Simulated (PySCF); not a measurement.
# Geometry relaxation of CH$_{3}$ (charge +1)

System: CH$_{3}$, charge +1.
Method: PBE/def2-TZVP, RKS (PySCF 2.14.0).

The atoms were displaced at random from an optimised geometry. The geometry is that of the parent species in another charge or spin state.

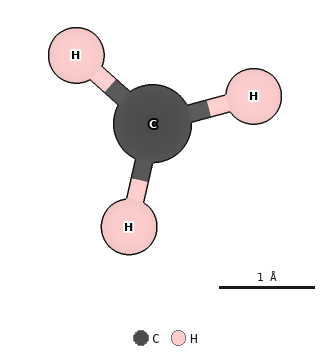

*The starting structure (ball-and-stick view, seen on its broad side).*

Bond lengths as drawn: C–H 1.08 to 1.12 Å.

## The input (calc.py)
```python
from pyscf import gto, dft, symm
from pyscf.hessian import thermo
from pyscf.geomopt.geometric_solver import kernel as optimise

system = gto.M(
    atom='''
C      0.008741     0.012504     0.007187
H      0.065018     0.920114     0.584449
H     -0.898413    -0.178990    -0.613966
H      0.806837    -0.749385     0.005630
''',
    charge=1,
    max_memory=1860,
    basis='def2-tzvp',
    verbose=3,
)

ks = dft.RKS(system, xc='pbe')
ks.grids.level = 4
ks.conv_tol = 1e-10
ks = ks.newton()
converged, mol_eq = optimise(ks, maxsteps=80)
print('converged:', converged)
print(mol_eq.tostring())

ks.reset(mol_eq)
system = mol_eq
ks.kernel()
e_final = ks.e_tot
print('E(%s) = %.9f' % ('PBE', e_final))
hess = ks.Hessian().kernel()
modes = thermo.harmonic_analysis(system, hess)
thermo.dump_normal_mode(system, modes)
symm.geom.TOLERANCE = 1e-3  # for the symmetry number
th = thermo.thermo(ks, modes['freq_au'], 298.15, 101325)
thermo.dump_thermo(system, th)
```

Launched with:
```bash
OMP_NUM_THREADS=1 python calc.py
```

## The program's output
```
#|     Arguments passed to driver run_optimizer():      |#
customengine              <pyscf.geomopt.geometric_solver.PySCFEngine object>
maxiter                   80
----------------------------------------------------------
Custom engine selected.
Bonds will be generated from interatomic distances less than 1.20 times sum of covalent radii
12 internal coordinates being used (instead of 12 Cartesians)
Internal coordinate system (atoms numbered from 1):
Distance 1-2
Distance 1-3
Distance 1-4
Angle 2-1-4
Angle 3-1-4
Out-of-Plane 1-2-3-4
Translation-X 1-4
Translation-Y 1-4
Translation-Z 1-4
Rotation-A 1-4
Rotation-B 1-4
Rotation-C 1-4
<class 'geometric.internal.Distance'> : 3
<class 'geometric.internal.Angle'> : 2
<class 'geometric.internal.OutOfPlane'> : 1
<class 'geometric.internal.TranslationX'> : 1
<class 'geometric.internal.TranslationY'> : 1
<class 'geometric.internal.TranslationZ'> : 1
<class 'geometric.internal.RotationA'> : 1
<class 'geometric.internal.RotationB'> : 1
<class 'geometric.internal.RotationC'> : 1
> ===== Optimization Info: ====
> Job type: Energy minimization
> Maximum number of optimization cycles: 80
> Initial / maximum trust radius (Angstrom): 0.100 / 0.300
> Convergence Criteria:
> Will converge when all 5 criteria are reached:
>  |Delta-E| < 1.00e-06
>  RMS-Grad  < 3.00e-04
>  Max-Grad  < 4.50e-04
>  RMS-Disp  < 1.20e-03
>  Max-Disp  < 1.80e-03
> === End Optimization Info ===

Geometry optimization cycle 1
Cartesian coordinates (Angstrom)
 Atom        New coordinates             dX        dY        dZ
   C   0.008741   0.012504   0.007187    0.000000 -0.000000 -0.000000
   H   0.065018   0.920114   0.584449    0.000000  0.000000  0.000000
   H  -0.898413  -0.178990  -0.613966    0.000000  0.000000  0.000000
   H   0.806837  -0.749385   0.005630    0.000000  0.000000  0.000000

WARN: Mole.unit (angstrom) is changed to Bohr

converged SCF energy = -39.4202551190114
--------------- SecondOrderRKS_Scanner gradients ---------------
         x                y                z
0 C     0.0113957221     0.0182457827     0.0160417488
1 H    -0.0036572756    -0.0128811839    -0.0093670481
2 H    -0.0068105853    -0.0021686680    -0.0046767042
3 H    -0.0009279901    -0.0031958135    -0.0019980624
----------------------------------------------
cycle 1: E = -39.420255119  dE = -39.4203  norm(grad) = 0.0327899
Step    0 : Gradient = 1.639e-02/2.683e-02 (rms/max) Energy = -39.4202551190
Hessian Eigenvalues: 4.50000e-02 5.00000e-02 5.00000e-02 ... 3.19742e-01 3.33117e-01 3.63464e-01

Geometry optimization cycle 2
Cartesian coordinates (Angstrom)
 Atom        New coordinates             dX        dY        dZ
   C  -0.006727   0.003033   0.005456   -0.015468 -0.009471 -0.001731
   H   0.078666   0.929423   0.593331    0.013648  0.009309  0.008882
   H  -0.893887  -0.186571  -0.619991    0.004526 -0.007581 -0.006025
   H   0.804137  -0.741647   0.004507   -0.002700  0.007738 -0.001123
converged SCF energy = -39.4208396999231
--------------- SecondOrderRKS_Scanner gradients ---------------
         x                y                z
0 C    -0.0006019669     0.0010591637     0.0045896948
1 H     0.0003724679     0.0003507177    -0.0010103697
2 H     0.0009471277    -0.0010678142    -0.0015405823
3 H    -0.0007177285    -0.0003419329    -0.0020387435
----------------------------------------------
cycle 2: E = -39.4208396999  dE = -0.000584581  norm(grad) = 0.00574728
Step    1 : Displace = 1.472e-02/1.876e-02 (rms/max) Trust = 1.000e-01 (=) Grad = 2.874e-03/4.749e-03 (rms/max) E (change) = -39.4208396999 (-5.846e-04) Quality = 0.967
Hessian Eigenvalues: 4.92728e-02 5.00000e-02 5.00000e-02 ... 3.19794e-01 3.33778e-01 3.71720e-01

Geometry optimization cycle 3
Cartesian coordinates (Angstrom)
 Atom        New coordinates             dX        dY        dZ
   C   0.004392   0.009084  -0.020524    0.011119  0.006051 -0.025980
   H   0.072792   0.923856   0.599159   -0.005874 -0.005567  0.005828
   H  -0.900667  -0.183929  -0.610846   -0.006780  0.002641  0.009146
   H   0.805678  -0.744779   0.015514    0.001540 -0.003132  0.011007
converged SCF energy = -39.4206671045916
--------------- SecondOrderRKS_Scanner gradients ---------------
         x                y                z
0 C     0.0023647691     0.0006592297    -0.0098236329
1 H    -0.0013308313     0.0016516131     0.0041692849
2 H     0.0007047680    -0.0009939193     0.0035861588
3 H    -0.0017387317    -0.0013168687     0.0020681458
----------------------------------------------
cycle 3: E = -39.4206671046  dE = 0.000172595  norm(grad) = 0.012157
Step    2 : Displace = 1.735e-02/2.890e-02 (rms/max) Trust = 1.414e-01 (+) Grad = 6.078e-03/1.013e-02 (rms/max) E (change) = -39.4206671046 (+1.726e-04) Quality = -1.071
Rejecting step - quality is lower than -1.0
Hessian Eigenvalues: 4.92728e-02 5.00000e-02 5.00000e-02 ... 3.19794e-01 3.33778e-01 3.71720e-01

Geometry optimization cycle 4
Cartesian coordinates (Angstrom)
 Atom        New coordinates             dX        dY        dZ
   C  -0.001103   0.004549  -0.007137   -0.005495 -0.004534  0.013388
   H   0.074757   0.926299   0.595060    0.001966  0.002443 -0.004100
   H  -0.898144  -0.183184  -0.615075    0.002523  0.000746 -0.004229
   H   0.806680  -0.743429   0.010454    0.001003  0.001350 -0.005060
converged SCF energy = -39.4208927609433
--------------- SecondOrderRKS_Scanner gradients ---------------
         x                y                z
0 C     0.0008356008     0.0003068128    -0.0024096936
1 H    -0.0006030935     0.0011047184     0.0013504880
2 H     0.0006606503    -0.0006127102     0.0010196848
3 H    -0.0008932128    -0.0007987127     0.0000394965
----------------------------------------------
cycle 4: E = -39.4208927609  dE = -0.000225656  norm(grad) = 0.00364635
Step    3 : Displace = 8.934e-03/1.387e-02 (rms/max) Trust = 8.676e-03 (x) Grad = 1.823e-03/2.569e-03 (rms/max) E (change) = -39.4208927609 (-5.306e-05) Quality = 0.427
Hessian Eigenvalues: 5.00000e-02 5.00000e-02 5.00000e-02 ... 3.22408e-01 3.33309e-01 3.70585e-01

Geometry optimization cycle 5
Cartesian coordinates (Angstrom)
 Atom        New coordinates             dX        dY        dZ
   C  -0.003451  -0.000344  -0.003227   -0.002348 -0.004893  0.003909
   H   0.074924   0.924184   0.591067    0.000167 -0.002115 -0.003993
   H  -0.900528  -0.178290  -0.616086   -0.002384  0.004894 -0.001011
   H   0.811249  -0.741320   0.011550    0.004568  0.002109  0.001095
converged SCF energy = -39.4209183233348
--------------- SecondOrderRKS_Scanner gradients ---------------
         x                y                z
0 C     0.0002118966    -0.0008514672     0.0001501237
1 H    -0.0004100035     0.0005550212    -0.0000796022
2 H     0.0001041869     0.0004394652     0.0001415698
3 H     0.0000939383    -0.0001429348    -0.0002120925
----------------------------------------------
cycle 5: E = -39.4209183233  dE = -2.55624e-05  norm(grad) = 0.00125427
Step    4 : Displace = 5.530e-03/6.688e-03 (rms/max) Trust = 8.676e-03 (=) Grad = 6.271e-04/8.902e-04 (rms/max) E (change) = -39.4209183233 (-2.556e-05) Quality = 0.848
Hessian Eigenvalues: 5.00000e-02 5.00000e-02 5.00000e-02 ... 3.14612e-01 3.34157e-01 3.55014e-01

Geometry optimization cycle 6
Cartesian coordinates (Angstrom)
 Atom        New coordinates             dX        dY        dZ
   C  -0.005106   0.001585  -0.003780   -0.001654  0.001928 -0.000553
   H   0.078642   0.923059   0.592754    0.003718 -0.001125  0.001687
   H  -0.901025  -0.181438  -0.617999   -0.000496 -0.003148 -0.001914
   H   0.809681  -0.738978   0.012330   -0.001567  0.002342  0.000780
converged SCF energy = -39.4209218738938
--------------- SecondOrderRKS_Scanner gradients ---------------
         x                y                z
0 C    -0.0001063179     0.0003706736     0.0003588722
1 H     0.0002118240    -0.0001894462    -0.0000595888
2 H    -0.0000774985    -0.0002301072    -0.0002469347
3 H    -0.0000280097     0.0000489236    -0.0000523689
----------------------------------------------
cycle 6: E = -39.4209218739  dE = -3.55056e-06  norm(grad) = 0.000698323
Step    5 : Displace = 3.430e-03/4.220e-03 (rms/max) Trust = 1.227e-02 (+) Grad = 3.492e-04/5.268e-04 (rms/max) E (change) = -39.4209218739 (-3.551e-06) Quality = 0.560
Hessian Eigenvalues: 5.00000e-02 5.00000e-02 5.00000e-02 ... 3.21945e-01 3.36655e-01 3.54735e-01

Geometry optimization cycle 7
Cartesian coordinates (Angstrom)
 Atom        New coordinates             dX        dY        dZ
   C  -0.004435   0.001082  -0.004175    0.000671 -0.000503 -0.000395
   H   0.077437   0.923149   0.592295   -0.001205  0.000091 -0.000458
   H  -0.901044  -0.180356  -0.617213   -0.000020  0.001083  0.000787
   H   0.810236  -0.739651   0.012397    0.000554 -0.000672  0.000067
converged SCF energy = -39.4209229500102
--------------- SecondOrderRKS_Scanner gradients ---------------
         x                y                z
0 C     0.0000057962     0.0000028871    -0.0000061830
1 H    -0.0000025697     0.0000095279     0.0000079448
2 H     0.0000032164    -0.0000065145     0.0000016081
3 H    -0.0000064356    -0.0000058470    -0.0000033852
----------------------------------------------
cycle 7: E = -39.42092295  dE = -1.07612e-06  norm(grad) = 1.95729e-05
Step    6 : Displace = 1.127e-03/1.341e-03 (rms/max) Trust = 1.227e-02 (=) Grad = 9.786e-06/1.267e-05 (rms/max) E (change) = -39.4209229500 (-1.076e-06) Quality = 1.001
Hessian Eigenvalues: 5.00000e-02 5.00000e-02 5.00000e-02 ... 3.23045e-01 3.36933e-01 3.54925e-01

Geometry optimization cycle 8
Cartesian coordinates (Angstrom)
 Atom        New coordinates             dX        dY        dZ
   C  -0.004451   0.001056  -0.004172   -0.000016 -0.000026  0.000004
   H   0.077448   0.923117   0.592273    0.000011 -0.000032 -0.000022
   H  -0.901071  -0.180325  -0.617217   -0.000026  0.000031 -0.000004
   H   0.810266  -0.739626   0.012420    0.000031  0.000025  0.000023
converged SCF energy = -39.4209229514099
--------------- SecondOrderRKS_Scanner gradients ---------------
         x                y                z
0 C     0.0000004070    -0.0000001027     0.0000008940
1 H    -0.0000002702     0.0000006550    -0.0000000224
2 H     0.0000000920    -0.0000001713    -0.0000003312
3 H    -0.0000002209    -0.0000003279    -0.0000005555
----------------------------------------------
cycle 8: E = -39.4209229514  dE = -1.39971e-09  norm(grad) = 1.44581e-06
```

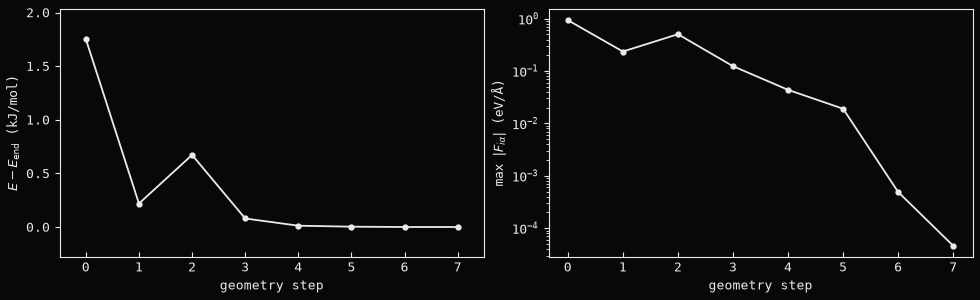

*Progress of the relaxation, step by step (steps are counted from 0).*

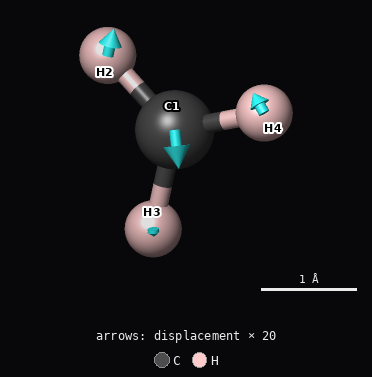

*The starting structure with the displacements as teal arrows, magnified 20 times (ball-and-stick view, seen at a tilt). The two geometries are laid on each other by the best rigid fit.*

Over 7 geometry steps the energy falls by 1.75 kJ/mol. The largest force component goes from 0.94 to under 0.0001 eV/Å. C1 moves most after the best rigid fit: 0.021 Å. Largest moves by element: C 0.021 Å, H 0.015 Å. Among the contacts that change: C1–H2 1.077 → 1.101 Å, C1–H3 1.116 → 1.101 Å. Among the angles that change: H2–C1–H4 123.0° → 120.0°, H3–C1–H4 117.9° → 120.0°. (Atoms are counted from 1 in the order of the input.)

```
Step    7 : Displace = 3.970e-05/4.697e-05 (rms/max) Trust = 1.735e-02 (+) Grad = 7.229e-07/9.877e-07 (rms/max) E (change) = -39.4209229514 (-1.400e-09) Quality = 1.051
Hessian Eigenvalues: 5.00000e-02 5.00000e-02 5.00000e-02 ... 3.23045e-01 3.36933e-01 3.54925e-01
Converged! =D

converged: True
C          -0.00445081        0.00105606       -0.00417150
H           0.07744812        0.92311731        0.59227339
H          -0.90107050       -0.18032452       -0.61721666
H           0.81026627       -0.73962617        0.01241990
converged SCF energy = -39.4209229514101
E(PBE) = -39.420922951
Mode                                 0                   1                   2
Irrep
Freq [cm^-1]                     1362.1841           1362.1926           1384.6605
Reduced mass [au]                   1.0981              1.0981              1.2357
Force const [Dyne/A]                1.2005              1.2005              1.3959
Char temp [K]                    1959.8797           1959.8919           1992.2182
Normal mode                   x     y     z       x     y     z       x     y     z
       0   C                 0.08 -0.00  0.04   -0.02  0.08  0.04    0.06  0.06 -0.10
       1   H                -0.66  0.24 -0.23    0.21  0.00  0.12   -0.22 -0.24  0.40
       2   H                 0.00  0.16  0.10    0.30 -0.65 -0.22   -0.22 -0.24  0.40
       3   H                -0.25 -0.37 -0.36   -0.31 -0.26 -0.33   -0.22 -0.24  0.40
Mode                                 3                   4                   5
Irrep
Freq [cm^-1]                     2950.2622           3143.5200           3143.5429
Reduced mass [au]                   1.0080              1.1228              1.1228
Force const [Dyne/A]                5.1693              6.5368              6.5369
Char temp [K]                    4244.7704           4522.8254           4522.8583
Normal mode                   x     y     z       x     y     z       x     y     z
       0   C                -0.00  0.00 -0.00   -0.09  0.02 -0.03    0.00  0.08  0.05
       1   H                 0.04  0.48  0.31    0.00  0.03  0.02   -0.06 -0.64 -0.41
       2   H                -0.47 -0.09 -0.32    0.56  0.11  0.38   -0.28 -0.06 -0.19
       3   H                 0.43 -0.39  0.01    0.48 -0.43  0.01    0.31 -0.28  0.01
temperature 298.1500 [K]
pressure 101325.00 [Pa]
Rotational constants [GHz] 275.63367 275.63065 137.81608
Symmetry number 6
Zero-point energy (ZPE) 0.03041 [Eh]   79828.975 [J/mol]
                           tot       elec      trans        rot        vib
Entropy [J/mol/K]       186.872      0.000    142.549     44.067      0.256
Cv [J/mol/K]             26.418      0.000     12.472     12.472      1.475
Cp [J/mol/K]             34.733      0.000     20.786     12.472      1.475
Internal energy [J/mol]                      3718.434   3718.434  79895.394
Internal energy [Eh]   -39.38766  -39.42092
Enthalpy [J/mol]                             6197.391   3718.434  79895.394
Enthalpy [Eh]          -39.38672
Gibbs free energy [J/mol]                  -36303.549  -9420.135  79818.932
Gibbs free energy [Eh] -39.40794
```

## Trajectory as extended XYZ (Å, eV, eV/Å), 8 frames, from step=0 to step=7
```
4
Properties=species:S:1:pos:R:3:forces:R:3 step=0 energy=-1072.67979
C     0.0087    0.0125    0.0072   -0.5860  -0.9382  -0.8249
H     0.0650    0.9201    0.5844    0.1881   0.6624   0.4817
H    -0.8984   -0.1790   -0.6140    0.3502   0.1115   0.2405
H     0.8068   -0.7494    0.0056    0.0477   0.1643   0.1027
4
Properties=species:S:1:pos:R:3:forces:R:3 step=1 energy=-1072.69570
C    -0.0067    0.0030    0.0055    0.0310  -0.0545  -0.2360
H     0.0787    0.9294    0.5933   -0.0192  -0.0180   0.0520
H    -0.8939   -0.1866   -0.6200   -0.0487   0.0549   0.0792
H     0.8041   -0.7416    0.0045    0.0369   0.0176   0.1048
4
Properties=species:S:1:pos:R:3:forces:R:3 step=2 energy=-1072.69100
C     0.0044    0.0091   -0.0205   -0.1216  -0.0339   0.5052
H     0.0728    0.9239    0.5992    0.0684  -0.0849  -0.2144
H    -0.9007   -0.1839   -0.6108   -0.0362   0.0511  -0.1844
H     0.8057   -0.7448    0.0155    0.0894   0.0677  -0.1063
4
Properties=species:S:1:pos:R:3:forces:R:3 step=3 energy=-1072.69714
C    -0.0011    0.0045   -0.0071   -0.0430  -0.0158   0.1239
H     0.0748    0.9263    0.5951    0.0310  -0.0568  -0.0694
H    -0.8981   -0.1832   -0.6151   -0.0340   0.0315  -0.0524
H     0.8067   -0.7434    0.0105    0.0459   0.0411  -0.0020
4
Properties=species:S:1:pos:R:3:forces:R:3 step=4 energy=-1072.69783
C    -0.0035   -0.0003   -0.0032   -0.0109   0.0438  -0.0077
H     0.0749    0.9242    0.5911    0.0211  -0.0285   0.0041
H    -0.9005   -0.1783   -0.6161   -0.0054  -0.0226  -0.0073
H     0.8112   -0.7413    0.0115   -0.0048   0.0073   0.0109
4
Properties=species:S:1:pos:R:3:forces:R:3 step=5 energy=-1072.69793
C    -0.0051    0.0016   -0.0038    0.0055  -0.0191  -0.0185
H     0.0786    0.9231    0.5928   -0.0109   0.0097   0.0031
H    -0.9010   -0.1814   -0.6180    0.0040   0.0118   0.0127
H     0.8097   -0.7390    0.0123    0.0014  -0.0025   0.0027
4
Properties=species:S:1:pos:R:3:forces:R:3 step=6 energy=-1072.69796
C    -0.0044    0.0011   -0.0042   -0.0003  -0.0001   0.0003
H     0.0774    0.9231    0.5923    0.0001  -0.0005  -0.0004
H    -0.9010   -0.1804   -0.6172   -0.0002   0.0003  -0.0001
H     0.8102   -0.7397    0.0124    0.0003   0.0003   0.0002
4
Properties=species:S:1:pos:R:3:forces:R:3 step=7 energy=-1072.69796
C    -0.0045    0.0011   -0.0042    0.0000   0.0000   0.0000
H     0.0774    0.9231    0.5923    0.0000   0.0000   0.0000
H    -0.9011   -0.1803   -0.6172    0.0000   0.0000   0.0000
H     0.8103   -0.7396    0.0124    0.0000   0.0000   0.0000
```

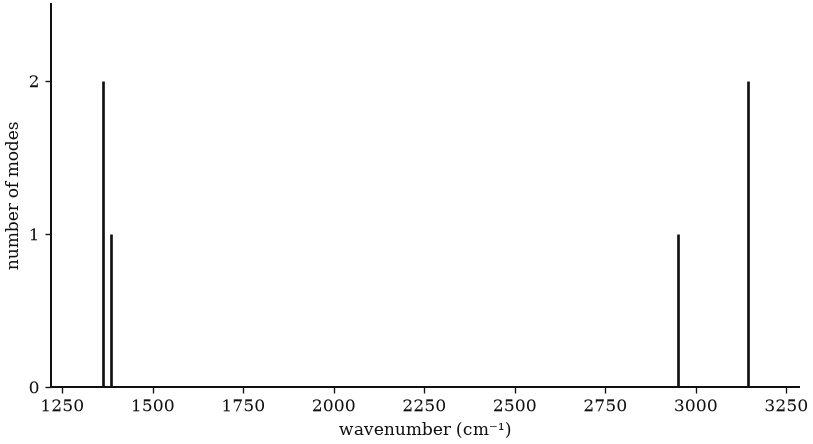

*Harmonic vibrational wavenumbers from the force constants; neighbouring modes closer than 8 cm⁻¹ are counted in one stick.*

6 modes from 1362 to 3144 cm⁻¹, none imaginary.

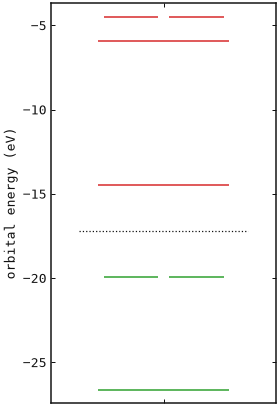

*Orbital energies near the frontier; the dotted line parts filled from empty levels, and levels within 0.02 eV of each other stand side by side.*

Highest filled −19.91 eV, lowest empty −14.46 eV, 5.45 eV apart.

## Key numbers

| quantity | value |
| --- | --- |
| outcome | converged |
| total energy | −39.420923 hartree |
| basis functions | 49 |
| HOMO | −19.91 eV |
| LUMO | −14.46 eV |
| zero-point energy | 0.030405 hartree |
| wavenumbers, lowest and highest | 1362 and 3144 cm⁻¹ |
| hardware | 1 thread of Arm Neoverse V2, 24 GiB of memory available, shared host |
| wall time | 35 s |
| peak memory | 0.71 GiB |
